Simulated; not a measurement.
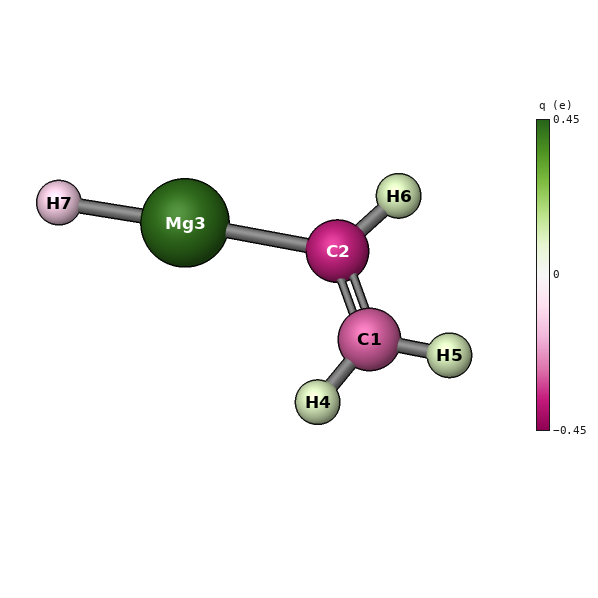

Atoms are coloured by their Mulliken charges. Computed geometry: PBE0-D4/def2-TZVP optimisation. No frequency run is at hand to confirm it as a minimum. Level of theory: RKS PBE0-D4/def2-TZVP.

Question: Which atom carries the highest charge (most positive or least negative)?

Answer: Mg3 (0.43 e).

Question: And the lowest?

Answer: C2 (−0.35 e).

Give the Mulliken charges atom by atom.

```csv
atom,value (e)
C1,−0.29
C2,−0.35
Mg3,0.43
H4,0.11
H5,0.11
H6,0.12
H7,−0.13
```

Mulliken values depend strongly on the basis set and can even reverse the polarity of a bond.

Timing: a run of the PBE0-D4/def2-TZVP relaxation behind this (7 atoms in its input) took 38 s of wall time on 2 threads of Intel Xeon Platinum 8259CL. The host was shared, and the program was a development build.
